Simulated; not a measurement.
# C: a closer look at a trial structure, part 2 of 4

This session takes a relaxed cell of C and sets out to fit an equation of state.

DFT PBE, scalar-relativistic, plane waves, PAW. The steps go on from the part before.

**3. Point at V/V0 = 1.03**

Input file input.yaml:

```yaml
crystal:
  lattice:
    - [2.1572775407, -1.2455227429, -0.0151118923]
    - [2.1572775407, 1.2455227429, -0.0151118923]
    - [-0.2710020646, 0.0, 4.297959415]
  atoms:
    - { symbol: C, position: [0.3333339401, 0.3333339401, 6.275e-07] }
    - { symbol: C, position: [0.6666660599, 0.6666660599, 0.9999993725] }
basis:
  ecutwfc: 420
kpoints:
  mp_grid: { grid: [12, 12, 8] }
hamiltonian:
  xc: pbe
scf:
  occupations: { method: gaussian, width: 0.02 }
output:
  forces: true
  stress: true
  eigenvalues: true
relax:
  adjacent_minimum: "off"
  f_tol: 0.01
  max_steps: 30
  cell: { stress_tol: 0.1, fix: [volume] }
```

Command:

```bash
> dft run input.yaml --threads 1 --pin off --max-ram 2560MiB --backend cpu --events-out ev --progress --plain --runs-dir out
```

The program printed:

```text
Warning: RAYON_NUM_THREADS=1 ignored (pool sized by the plan → 1); use --threads N
Engine: dft, x86_64-unknown-linux-gnu
Pseudopotentials: kind: paw
Pseudopotential: C, paw, valence charge 4, recommended cutoff 420 eV (normal), C.paw
Functional definition: PBE
  parameter kappa = 0.804
  parameter beta = 0.06672455060314922
  exchange = pbe_x(kappa = kappa, mu = beta*pi^2/3)
  correlation = pbe_c(beta = beta)
Crystal: 2 atoms, lattice volume = 23.087 Å³
Basis set: ecut = 420 eV, 431 PW (Γ), exchange–correlation on 36×36×60 points (8 copies of the dense FFT grid, shifted against one another)
Bands: 8, of which v1, the nominal top of the filled ones, is band 4 counted from 1 (3 counted from 0)
Symmetry: 4 space group operations
Space group: C2/m (ITA 12), of the structure as read, at distance tolerance 2.8e-5 Å
k-points: 320 of 1152
Non-local potential: C, projectors of the file, l = 0: 2, l = 1: 2, l = 2: 1
PAW form: soft (Blöchl's): semilocal exchange-correlation on the pseudo side does not see the compensation charge
PAW one-centre angular grid: C, 110 points (default); XC on 64 Gauss nodes
Initial density: superposition of atomic densities (neutral atoms: chi_scale 0, normalization atom), corrected by the library's trained network
Initial wavefunctions: pseudopotential atomic-orbital guess
Functional: x = pbe(κ = 0.804, μ = 0.2195149727645171), c = pbe(β = 0.06672455060314922)
SCF iter   1: F=—  HF=-501.869417 eV  |F-HF|=—  |Δ(HF+E_count)|=         —  Δρ=4.27e-3  dr2=4.50e-3  ethr=1.77e-3  ⟨swp⟩=5.0  Hψ=17926  notcnv=0
preconditioner: auto → none  [insulator: Δε(μ)=0.061 eV  Ē_g=17.631 eV  σ=0.020 eV  W_gap=0.97  n_scr=2 (ndim 8)  ℏωp=21.9 eV  f_vac=0.240  D(μ)=0.04/eV (n_scr^D=0)  ε∞_Penn≈2.5]
SCF iter   2: F=—  HF=-501.868770 eV  |F-HF|=—  |Δ(HF+E_count)|=   6.47e-4  Δρ=1.91e-3  dr2=4.60e-4  ethr=5.63e-5  ⟨swp⟩=2.6  Hψ=6786  notcnv=0  defer=1
SCF iter   3: F=—  HF=-501.868957 eV  |F-HF|=—  |Δ(HF+E_count)|=   1.87e-4  Δρ=4.36e-4  dr2=1.18e-5  ethr=5.75e-6  ⟨swp⟩=2.4  Hψ=4832  notcnv=0  defer=1
SCF iter   4: F=—  HF=-501.868993 eV  |F-HF|=—  |Δ(HF+E_count)|=   3.57e-5  Δρ=4.83e-5  dr2=2.02e-7  ethr=1.47e-7  ⟨swp⟩=2.7  Hψ=4586  notcnv=0  defer=1
iter 5 did not close the SCF: its close was put off for the readings that it lacked (scf_convergence_deferred on its scf_iter line)
SCF iter   5: F=-501.868993 eV  HF=-501.868993 eV  |F-HF|=5.69e-10  |Δ(HF+E_count)|=   2.56e-7  Δρ=2.71e-6  dr2=2.20e-9  ethr=2.52e-9  ⟨swp⟩=2.2  Hψ=3695  notcnv=0  defer=1
SCF iter   6: F=-501.868993 eV  HF=-501.868993 eV  |F-HF|=1.47e-11  |Δ(HF+E_count)|=  8.98e-11  Δρ=3.36e-7  dr2=1.21e-11  ethr=2.75e-11  ⟨swp⟩=1.9  Hψ=8185  notcnv=0
SCF 1 converged in 6 iterations: F = -501.868993 eV  dr2 = 1.21e-11
relax step   1: F+E_penalty+E_count = -501.86899319 eV  Δ(F+E_penalty+E_count) = +0.000e0 eV  max|allowed force component| = 1.452e-4 eV/Å  Δτ_max = 0.0000 Å  P = -6.074 GPa  Ω = 23.087 Å³  fix = [volume]  reactions: volume -6.074 GPa  (6 SCF iters, dr2 threshold 1.00e-7 eV, accepted)
Basis set: ecut = 420 eV, 435 PW (Γ), exchange–correlation on 36×36×60 points (8 copies of the dense FFT grid, shifted against one another)
Initial density: handed on by an earlier stage of this run
Initial wavefunctions: those handed on with the density
iter 1 solved again at ethr=1.26e-5 eV; its pass at ethr=3.10e-3 eV (dr2=1.01e-3 eV) is discarded
SCF iter   1: F=—  HF=-501.880244 eV  |F-HF|=—  |Δ(HF+E_count)|=         —  Δρ=2.70e-3  dr2=1.09e-3  ethr=1.26e-5  ⟨swp⟩=2.0  Hψ=25214  notcnv=0
preconditioner: auto → none  [insulator: Δε(μ)=0.056 eV  Ē_g=17.760 eV  σ=0.020 eV  W_gap=0.95  n_scr=2 (ndim 8)  ℏωp=21.9 eV  f_vac=0.256  D(μ)=0.06/eV (n_scr^D=0)  ε∞_Penn≈2.5]
SCF iter   2: F=—  HF=-501.879949 eV  |F-HF|=—  |Δ(HF+E_count)|=   2.95e-4  Δρ=1.03e-3  dr2=1.10e-4  ethr=1.26e-5  ⟨swp⟩=2.8  Hψ=4941  notcnv=0
SCF iter   3: F=—  HF=-501.879962 eV  |F-HF|=—  |Δ(HF+E_count)|=   1.24e-5  Δρ=1.91e-4  dr2=3.02e-6  ethr=1.38e-6  ⟨swp⟩=3.0  Hψ=4356  notcnv=0
SCF iter   4: F=-501.879963 eV  HF=-501.879963 eV  |F-HF|=5.87e-9  |Δ(HF+E_count)|=   1.69e-6  Δρ=6.89e-6  dr2=3.35e-9  ethr=2.50e-9  ⟨swp⟩=6.4  Hψ=13782  notcnv=0
SCF 2 converged in 4 iterations: F = -501.879963 eV  dr2 = 3.35e-9
relax step   2: F+E_penalty+E_count = -501.87996344 eV  Δ(F+E_penalty+E_count) = -1.097e-2 eV  max|allowed force component| = 9.397e-5 eV/Å  Δτ_max = 0.0000 Å  P = -2.337 GPa  Ω = 23.087 Å³  energy of the carried Pulay correction = -1.188e-4 eV  fix = [volume]  reactions: volume -2.337 GPa  (4 SCF iters, dr2 threshold 2.00e-7 eV, accepted)
iter 1 solved again at ethr=3.26e-6 eV; its pass at ethr=3.10e-3 eV (dr2=2.61e-4 eV) is discarded
SCF iter   1: F=—  HF=-501.881673 eV  |F-HF|=—  |Δ(HF+E_count)|=         —  Δρ=1.56e-3  dr2=3.62e-4  ethr=3.26e-6  ⟨swp⟩=2.2  Hψ=25091  notcnv=0
preconditioner: auto → none  [insulator: Δε(μ)=0.053 eV  Ē_g=17.832 eV  σ=0.020 eV  W_gap=0.94  n_scr=2 (ndim 8)  ℏωp=21.9 eV  f_vac=0.258  D(μ)=0.07/eV (n_scr^D=0)  ε∞_Penn≈2.5]
SCF iter   2: F=—  HF=-501.881576 eV  |F-HF|=—  |Δ(HF+E_count)|=   9.65e-5  Δρ=5.98e-4  dr2=3.64e-5  ethr=3.26e-6  ⟨swp⟩=2.8  Hψ=3901  notcnv=0
SCF iter   3: F=—  HF=-501.881591 eV  |F-HF|=—  |Δ(HF+E_count)|=   1.49e-5  Δρ=1.13e-4  dr2=1.06e-6  ethr=4.56e-7  ⟨swp⟩=2.8  Hψ=4440  notcnv=0
SCF iter   4: F=-501.881592 eV  HF=-501.881592 eV  |F-HF|=1.90e-9  |Δ(HF+E_count)|=   6.03e-7  Δρ=4.46e-6  dr2=1.24e-9  ethr=2.50e-9  ⟨swp⟩=6.1  Hψ=13311  notcnv=0
SCF 3 converged in 4 iterations: F = -501.881592 eV  dr2 = 1.24e-9
relax step   3: F+E_penalty+E_count = -501.88159193 eV  Δ(F+E_penalty+E_count) = -1.628e-3 eV  max|allowed force component| = 2.232e-5 eV/Å  Δτ_max = 0.0000 Å  P = -0.148 GPa  Ω = 23.087 Å³  energy of the carried Pulay correction = -1.876e-4 eV  fix = [volume]  reactions: volume -0.148 GPa  (4 SCF iters, dr2 threshold 2.00e-7 eV, accepted)
Initial wavefunctions: pseudopotential atomic-orbital guess (no wavefunctions were taken with the density)
iter 1 solved again at ethr=7.98e-8 eV; its pass at ethr=3.10e-3 eV (dr2=6.38e-6 eV) is discarded
SCF iter   1: F=—  HF=-501.882009 eV  |F-HF|=—  |Δ(HF+E_count)|=         —  Δρ=1.08e-4  dr2=3.29e-7  ethr=7.98e-8  ⟨swp⟩=3.1  Hψ=26261  notcnv=0
preconditioner: auto → none  [insulator: Δε(μ)=0.053 eV  Ē_g=17.820 eV  σ=0.020 eV  W_gap=0.94  n_scr=2 (ndim 8)  ℏωp=21.9 eV  f_vac=0.257  D(μ)=0.07/eV (n_scr^D=0)  ε∞_Penn≈2.5]
SCF iter   2: F=—  HF=-501.882022 eV  |F-HF|=—  |Δ(HF+E_count)|=   1.29e-5  Δρ=5.55e-5  dr2=7.95e-8  ethr=4.11e-9  ⟨swp⟩=2.0  Hψ=4655  notcnv=0
SCF iter   3: F=—  HF=-501.882023 eV  |F-HF|=—  |Δ(HF+E_count)|=   6.10e-7  Δρ=3.38e-6  dr2=1.38e-9  ethr=9.94e-10  ⟨swp⟩=2.1  Hψ=3788  notcnv=0
SCF iter   4: F=—  HF=-501.882023 eV  |F-HF|=—  |Δ(HF+E_count)|=   3.94e-9  Δρ=6.64e-7  dr2=8.27e-11  ethr=1.73e-11  ⟨swp⟩=2.5  Hψ=3912  notcnv=0
SCF iter   5: F=-501.882023 eV  HF=-501.882023 eV  |F-HF|=3.65e-11  |Δ(HF+E_count)|=  4.75e-10  Δρ=1.12e-7  dr2=3.92e-12  ethr=1.00e-12  ⟨swp⟩=4.9  Hψ=7972  notcnv=0
SCF 4 converged in 5 iterations: F = -501.882023 eV  dr2 = 3.92e-12
relax step   4: F+E_penalty+E_count = -501.88202293 eV  Δ(F+E_penalty+E_count) = -4.310e-4 eV  max|allowed force component| = 2.379e-4 eV/Å  Δτ_max = 0.0000 Å  P = -0.132 GPa  Ω = 23.087 Å³  fix = [volume]  reactions: volume -0.132 GPa  stress off target by 1.05e-1 GPa on what of the cell is left free  SCF on the basis re-selected at this cell (its energy is not comparable with the rows above)  (5 SCF iters)
basis re-selected at this cell: Δ(F+E_penalty+E_count) = -4.310e-4 eV, ΔP = +0.016 GPa vs the last step (what re-selecting the basis moved, of the pressure what is left beyond the Pulay correction that the steps carried, after the strain that the cell walked since its last selection, with what the two solves' SCF thresholds leave and, on support functions, any second-order correction that the steps lacked; it is no measure of the basis error at this ecutwfc). This SCF's stress stands 1.05e-1 GPa from its target on what of the cell is left free (relax.cell.stress_tol is 1.00e-1 GPa) and its largest allowed force component is 2.38e-4 eV/Å (relax.f_tol is 1.00e-2 eV/Å): not within both, so this SCF does not close the relaxation
iter 1 solved again at ethr=7.38e-9 eV; its pass at ethr=3.10e-3 eV (dr2=5.90e-7 eV) is discarded
SCF iter   1: F=—  HF=-501.882012 eV  |F-HF|=—  |Δ(HF+E_count)|=         —  Δρ=7.41e-5  dr2=7.99e-7  ethr=7.38e-9  ⟨swp⟩=2.3  Hψ=24255  notcnv=0
preconditioner: auto → none  [insulator: Δε(μ)=0.053 eV  Ē_g=17.825 eV  σ=0.020 eV  W_gap=0.94  n_scr=2 (ndim 8)  ℏωp=21.9 eV  f_vac=0.257  D(μ)=0.07/eV (n_scr^D=0)  ε∞_Penn≈2.5]
SCF iter   2: F=—  HF=-501.882023 eV  |F-HF|=—  |Δ(HF+E_count)|=   1.09e-5  Δρ=2.91e-5  dr2=8.22e-8  ethr=7.38e-9  ⟨swp⟩=2.0  Hψ=4664  notcnv=0
SCF iter   3: F=-501.882023 eV  HF=-501.882023 eV  |F-HF|=1.53e-9  |Δ(HF+E_count)|=   1.12e-8  Δρ=6.13e-6  dr2=2.98e-9  ethr=3.45e-10  ⟨swp⟩=5.9  Hψ=12474  notcnv=0
SCF 5 converged in 3 iterations: F = -501.882023 eV  dr2 = 2.98e-9
relax step   5: F+E_penalty+E_count = -501.88202300 eV  Δ(F+E_penalty+E_count) = -6.959e-8 eV  max|allowed force component| = 1.295e-4 eV/Å  Δτ_max = 0.0000 Å  P = -0.030 GPa  Ω = 23.087 Å³  energy of the carried Pulay correction = -3.844e-6 eV  fix = [volume]  reactions: volume -0.030 GPa  (3 SCF iters, dr2 threshold 2.76e-8 eV, accepted)
iter 1 solved again at ethr=8.73e-8 eV; its pass at ethr=3.10e-3 eV (dr2=6.98e-6 eV) is discarded
SCF iter   1: F=—  HF=-501.882013 eV  |F-HF|=—  |Δ(HF+E_count)|=         —  Δρ=6.73e-6  dr2=3.03e-9  ethr=8.73e-8  ⟨swp⟩=3.1  Hψ=26261  notcnv=0
preconditioner: auto → none  [insulator: Δε(μ)=0.053 eV  Ē_g=17.824 eV  σ=0.020 eV  W_gap=0.94  n_scr=2 (ndim 8)  ℏωp=21.9 eV  f_vac=0.257  D(μ)=0.07/eV (n_scr^D=0)  ε∞_Penn≈2.5]
SCF iter   2: F=—  HF=-501.882024 eV  |F-HF|=—  |Δ(HF+E_count)|=   1.10e-5  Δρ=3.67e-6  dr2=1.71e-9  ethr=3.79e-11  ⟨swp⟩=3.9  Hψ=5946  notcnv=0
SCF iter   3: F=—  HF=-501.882024 eV  |F-HF|=—  |Δ(HF+E_count)|=   3.98e-9  Δρ=1.66e-6  dr2=3.08e-10  ethr=2.14e-11  ⟨swp⟩=2.0  Hψ=2880  notcnv=0
SCF iter   4: F=-501.882024 eV  HF=-501.882024 eV  |F-HF|=1.74e-11  |Δ(HF+E_count)|=   1.26e-9  Δρ=9.85e-8  dr2=3.37e-12  ethr=1.00e-12  ⟨swp⟩=3.0  Hψ=9400  notcnv=0
SCF 6 converged in 4 iterations: F = -501.882024 eV  dr2 = 3.37e-12
relax step   6: F+E_penalty+E_count = -501.88202353 eV  Δ(F+E_penalty+E_count) = -5.314e-7 eV  max|allowed force component| = 1.370e-4 eV/Å  Δτ_max = 0.0000 Å  P = -0.030 GPa  Ω = 23.087 Å³  fix = [volume]  reactions: volume -0.030 GPa  stress off target by 7.88e-3 GPa on what of the cell is left free  SCF on the basis re-selected at this cell (its energy is not comparable with the rows above)  (4 SCF iters)
basis re-selected at this cell: Δ(F+E_penalty+E_count) = -5.314e-7 eV, ΔP = -0.000 GPa vs the last step (what re-selecting the basis moved, of the pressure what is left beyond the Pulay correction that the steps carried, after the strain that the cell walked since its last selection, with what the two solves' SCF thresholds leave and, on support functions, any second-order correction that the steps lacked; it is no measure of the basis error at this ecutwfc). This SCF's stress stands 7.88e-3 GPa from its target on what of the cell is left free (relax.cell.stress_tol is 1.00e-1 GPa) and its largest allowed force component is 1.37e-4 eV/Å (relax.f_tol is 1.00e-2 eV/Å): within both
SCF converged after 4 iterations
Free energy (F): -501.882024 eV
Harris-Foulkes:  -501.882024 eV  (|F-HF|=1.74e-11)
Internal energy: -501.882010 eV  (E = F + TS)
E sigma→0 (E₀):  -501.882017 eV
Entropy (-TS):   -0.000014 eV (-0.007 meV/atom)
Fermi energy:    4.363878 eV
--- Per-component energies (eV) ---
  E_band       = -38.244371
  E_kinetic    = 181.589757
  E_local      = -472.029003  (includes V_loc(G=0)·N_el)
  E_nonlocal   = 54.565050
  E_hartree    = 164.977361
  E_xc         = -95.914876
  E_vxc        = -118.732776  (∫ρ·V_xc dr)
  E_paw        = -198.675649  (= ΣΔE_a)
  E_vpaw       = -13.592097  (= ΣTr[D̂ρ^β])
  E_aug_tail   = 0.000015  (compensation charges beyond the density's cutoff)
  E_ewald      = -136.394665
  E_smearing   = -0.000014  (= −TS)
  E_closure    = -0.000000  (closes the sum)
  Σ components = -501.882024   (vs F -501.882024, Δ=0.00e0)
--- Forces (eV/Å), atoms counted from 1 ---
  atom   1  C     -0.00013702    -0.00000000    -0.00001476
  atom   2  C      0.00013702     0.00000000     0.00001476
  max |Σ_I F_I| component: 0.00e0 eV/Å
--- Stress (GPa, compression-positive) ---
       -0.030680      -0.000000      -0.007241
       -0.000000      -0.031369      -0.000000
       -0.007240      -0.000000      -0.028651
  P = ⅓ Tr σ = -0.0302 GPa (-0.302 kbar)
--- Band table (eV; the first three rows and the last of 320) ---
  k-point 0: bands = ["-15.1635", "-3.0453", "1.3166", "1.3171", "7.3816", "12.6814", "12.6820", "15.7795"]
  k-point 1: bands = ["-15.1595", "-3.1080", "1.3167", "1.3169", "7.6894", "12.6821", "12.6828", "15.7738"]
  k-point 2: bands = ["-15.1499", "-3.2532", "1.3172", "1.3173", "8.5433", "12.6846", "12.6846", "15.7638"]
  k-point 319: bands = ["-9.9070", "-8.8691", "-2.0646", "1.9000", "5.8766", "11.7483", "16.5936", "17.5932"]
--- Relaxed structure (4 steps of the walk, 4 accepted, 2 SCFs on fresh bases) ---
  F+E_penalty+E_count = -501.88202353 eV   max|allowed force component| = 1.370e-4 eV/Å   (the final SCF, on the basis selected at the relaxed cell)
  cell:  # Å, volume = 23.0865 Å³
    - [2.1361946412469592, -1.2333530245956894, -0.016212982056556614]
    - [2.1361946412469592, 1.2333530245956894, -0.016212982056556604]
    - [-0.2699493513579377, 1.886093546889586e-17, 4.383317649079173]
  atoms:
    - { symbol: C, position: [0.3333332918562891, 0.3333332918562891, 3.993155311466691e-7] }
    - { symbol: C, position: [0.666666708143711, 0.6666667081437109, 0.9999996006844689] }
```

It took 53 s on 1 thread of Intel Xeon at 2.50GHz (Skylake/Cascade Lake), shared host; peak memory 0.38 GiB.

Step by step:

| step | energy from step 1 (eV/cell) | largest force component (eV/Å) | pressure (GPa) | volume (Å³) |
| --- | --- | --- | --- | --- |
| 1 | 0.0000 | 0.0001 | -6.07 | 23.09 |
| 2 | -0.0110 | 0.0001 | -2.34 | 23.09 |
| 3 | -0.0126 | 0.0000 | -0.15 | 23.09 |
| 4 | -0.0130 | 0.0002 | -0.13 | 23.09 |
| 5 | -0.0130 | 0.0001 | -0.03 | 23.09 |
| 6 | -0.0130 | 0.0001 | -0.03 | 23.09 |

Step 1 is the start. Steps 4, 6 each repeat the geometry before them on a plane-wave basis chosen anew, so the energy can jump there without any move.

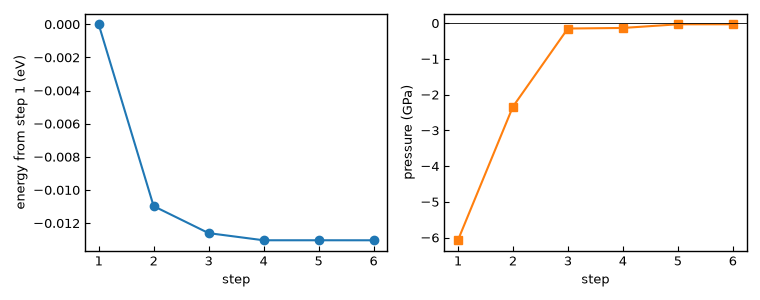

Energy and pressure along the relaxation.

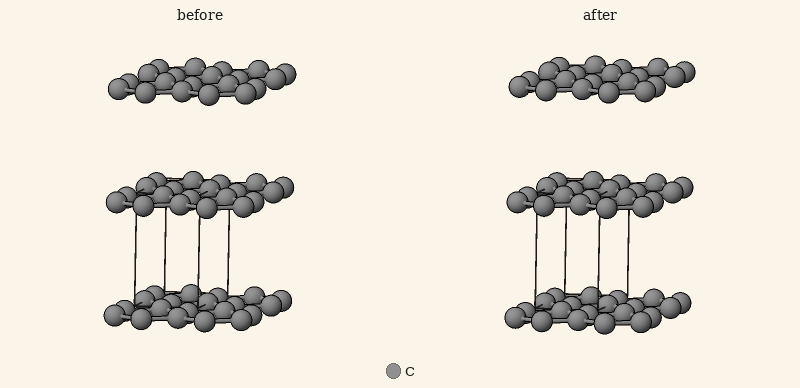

Before and after, at one scale.

Lengths and angles in the start's conventional setting:

|  | before | after | change |
| --- | --- | --- | --- |
| a (Å) | 4.315 | 4.273 | -1.0 % |
| b (Å) | 2.491 | 2.467 | -1.0 % |
| c (Å) | 4.306 | 4.392 | +2.0 % |
| β (°) | 94.01 | 93.96 | -0.1 % |
| volume (Å³/atom) | 11.54 | 11.54 | 0.0 % |
| shortest distance (Å) | 1.438 | 1.424 | -1.0 % |
| space group (0.01 Å) | C2/m | C2/m | same |

The run keeps the 4 symmetry operations of the start, so it could not have lowered the symmetry.

**4. Changed: ecutwfc 51.4 Ry, mp_grid.grid [8, 8, 5], n_extra_bands 1**

Input file input.yaml:

```yaml
crystal:
  lattice:
    - [2.1361946412, -1.2333530246, -0.0162129821]
    - [2.1361946412, 1.2333530246, -0.0162129821]
    - [-0.2699493514, 0.0, 4.3833176491]
  atoms:
    - { symbol: C, position: [0.3333332919, 0.3333332919, 3.993e-07] }
    - { symbol: C, position: [0.6666667081, 0.6666667081, 0.9999996007] }
basis:
  ecutwfc: "51.4 Ry"
kpoints:
  mp_grid: { grid: [8, 8, 5] }
hamiltonian:
  xc: pbe
scf:
  occupations: { method: gaussian, width: 0.02 }
  n_extra_bands: 1
output:
  forces: true
  eigenvalues: true
  stress: true
```

Command:

```bash
> dft run input.yaml --threads 1 --pin off --max-ram 2560MiB --backend cpu --events-out ev --progress --plain --runs-dir out
```

The program printed:

```text
Warning: RAYON_NUM_THREADS=1 ignored (pool sized by the plan → 1); use --threads N
scf.n_extra_bands = 1 over 4 filled bands (N_el = 8.0): the run solves 5 bands
[... 8 set-up lines as earlier in the session ...]
Crystal: 2 atoms, lattice volume = 23.087 Å³
Basis set: ecut = 699.3326265218916 eV, 979 PW (Γ), exchange–correlation on 48×48×80 points (8 copies of the dense FFT grid, shifted against one another)
Bands: 5, of which v1, the nominal top of the filled ones, is band 4 counted from 1 (3 counted from 0)
[... 2 set-up lines as earlier in the session ...]
k-points: 93 of 320
[... 6 set-up lines as earlier in the session ...]
SCF iter   1: F=—  HF=-501.894034 eV  |F-HF|=—  |Δ(HF+E_count)|=         —  Δρ=4.05e-3  dr2=4.34e-3  ethr=1.77e-3  ⟨swp⟩=4.8  Hψ=4195  notcnv=0
preconditioner: auto → none  [insulator: Δε(μ)=1.775 eV  Ē_g=12.993 eV  σ=0.020 eV  W_gap=1.00  n_scr=2 (ndim 8)  ℏωp=21.9 eV  f_vac=0.255  D(μ)=0.00/eV (n_scr^D=0)  ε∞_Penn≈3.8]
SCF iter   2: F=—  HF=-501.893641 eV  |F-HF|=—  |Δ(HF+E_count)|=   3.93e-4  Δρ=1.78e-3  dr2=4.17e-4  ethr=5.43e-5  ⟨swp⟩=2.8  Hψ=1564  notcnv=0
SCF iter   3: F=—  HF=-501.893921 eV  |F-HF|=—  |Δ(HF+E_count)|=   2.80e-4  Δρ=4.37e-4  dr2=1.21e-5  ethr=5.21e-6  ⟨swp⟩=2.1  Hψ=924  notcnv=0
SCF iter   4: F=—  HF=-501.893968 eV  |F-HF|=—  |Δ(HF+E_count)|=   4.62e-5  Δρ=4.42e-5  dr2=1.51e-7  ethr=1.51e-7  ⟨swp⟩=2.6  Hψ=862  notcnv=0
iter 5 did not close the SCF: its close was put off for the readings that it lacked (scf_convergence_deferred on its scf_iter line)
SCF iter   5: F=-501.893968 eV  HF=-501.893968 eV  |F-HF|=1.10e-9  |Δ(HF+E_count)|=   3.15e-7  Δρ=1.96e-6  dr2=1.02e-9  ethr=1.89e-9  ⟨swp⟩=2.1  Hψ=822  notcnv=0
SCF iter   6: F=-501.893968 eV  HF=-501.893968 eV  |F-HF|=1.92e-11  |Δ(HF+E_count)|=   1.29e-9  Δρ=1.67e-7  dr2=4.05e-12  ethr=1.28e-11  ⟨swp⟩=1.7  Hψ=1584  notcnv=0
SCF 1 converged in 6 iterations: F = -501.893968 eV  dr2 = 4.05e-12
SCF converged after 6 iterations
Free energy (F): -501.893968 eV
Harris-Foulkes:  -501.893968 eV  (|F-HF|=1.92e-11)
Internal energy: -501.893968 eV  (E = F + TS)
E sigma→0 (E₀):  -501.893968 eV
Fermi energy:    4.338368 eV
--- Per-component energies (eV) ---
  E_band       = -38.227150
  E_kinetic    = 181.563302
  E_local      = -472.093933  (includes V_loc(G=0)·N_el)
  E_nonlocal   = 54.624641
  E_hartree    = 165.006504
  E_xc         = -95.906127
  E_vxc        = -118.721629  (∫ρ·V_xc dr)
  E_paw        = -198.693693  (= ΣΔE_a)
  E_vpaw       = -13.612507  (= ΣTr[D̂ρ^β])
  E_aug_tail   = 0.000002  (compensation charges beyond the density's cutoff)
  E_ewald      = -136.394665
  E_smearing   = -0.000000  (= −TS)
  E_closure    = -0.000000  (closes the sum)
  Σ components = -501.893968   (vs F -501.893968, Δ=0.00e0)
--- Forces (eV/Å), atoms counted from 1 ---
  atom   1  C      0.00045357    -0.00000000    -0.00004515
  atom   2  C     -0.00045357     0.00000000     0.00004515
  max |Σ_I F_I| component: 1.08e-19 eV/Å
--- Stress (GPa, compression-positive) ---
       -0.107738      -0.000000      -0.017082
       -0.000000      -0.097828      -0.000000
       -0.017081      -0.000000       0.073931
  P = ⅓ Tr σ = -0.0439 GPa (-0.439 kbar)
--- Band table (eV; the first three rows and the last of 93) ---
  k-point 0: bands = ["-15.1601", "-3.0434", "1.3183", "1.3185", "7.3835"]
  k-point 1: bands = ["-15.1508", "-3.1889", "1.3188", "1.3188", "8.1483"]
  k-point 2: bands = ["-15.1356", "-3.4087", "1.3194", "1.3195", "9.9389"]
  k-point 92: bands = ["-9.9049", "-8.8672", "-2.0620", "1.9210", "5.9091"]
```

Wall time 3.4 s (1 thread of Intel Xeon at 2.50GHz (Skylake/Cascade Lake), shared host); peak memory 0.32 GiB.

```tsv
run	ending	energy change	pressure (GPa)	gap (eV)	force (eV/Å)	cycles	time
step 3	converged	0	0.0	0.00	0.00	-	53 s
variant	converged	-6.0 meV/atom	0.0	1.77	0.00	6	3.4 s
```

Changing the cutoff, k-point mesh and band count moves the energy by -6.0 meV/atom, and a gap of 1.77 eV opens on the mesh. More than one kind of setting changed, and this run alone doesn't tell their shares apart. A gap read on a mesh depends on which points the mesh holds, and a coarse mesh shifts the density too. These settings are too coarse to quote as the system's properties.

(Part 2 of 4 ends here.)
